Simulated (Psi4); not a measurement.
**Run report: SiNH5, property calculation**

The run: property calculation of SiNH5 (Si(NH2)H3), SMILES [H][Si]([H])([H])N. Method and program: RPBE/6-311G(2df,2pd), RKS, DKH2, IEF-PCM solvent carbon tetrachloride (Psi4 1.11).

The geometry comes from this level: GFN2-xTB.

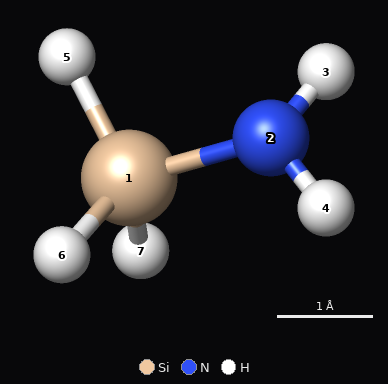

Figure 1. The structure as given in the input (ball-and-stick view, seen at an oblique angle; atoms are numbered from 1 in the order of the input). Bond lengths as drawn: H–N 1.01 Å, H–Si 1.46 to 1.47 Å and N–Si 1.72 Å.

Input (run.py):
```python
import psi4

psi4.set_memory(1600000000)
psi4.set_num_threads(1)
psi4.core.set_output_file('output.dat', False)

mol = psi4.geometry("""
Si    -0.000690     0.002380    -0.682990
N      0.090660     0.178690     1.028560
H      0.707680    -0.428190     1.543790
H     -0.763660     0.307400     1.545850
H      1.387750    -0.009920    -1.135540
H     -0.747920     1.169350    -1.146100
H     -0.673820    -1.219710    -1.153570
symmetry c1
""")

psi4.set_options({
    'basis': '6-311G(2df,2pd)',
    'scf_type': 'pk',
    'dft_grid': 'fine',
    'relativistic': 'dkh',
    'dkh_order': 2,
    'pcm': True,
})
psi4.pcm_helper("""
  Units = Angstrom
  Medium {
    SolverType = IEFPCM
    Solvent = CCl4
  }
  Cavity {
    Type = GePol
    RadiiSet = Bondi
    Scaling = True
    Area = 0.3
    Mode = Implicit
  }
""")

e, wfn = psi4.energy('rpbe', return_wfn=True)
psi4.oeprop(wfn, 'QUADRUPOLE', 'MAYER_INDICES', 'LOWDIN_CHARGES', 'DIPOLE')
print(f'total energy {e:.8f} hartree = {e * 27.211386:.5f} eV')
```

Hardware: 1 thread of AMD EPYC (Zen 3), 24 GiB of memory available, shared host.

Command:
```bash
python run.py
```

The program's output:
```
Error: option DFT_GRID is not contained in the list of available options.

Did you mean?
```

What the run reported:

| quantity | value |
| --- | --- |
| outcome | refused by the program |

Some settings of this run were drawn to be unusual or wrong (dft_grid set to fine). The program refused the input: “option DFT_GRID is not contained in the list of available options.”

The Psi4 run behind this (7 atoms in its input) lasted 1.1 s of wall time on one thread of AMD EPYC 7B13 (Zen 3). The machine was shared with other jobs, which can slow a run.
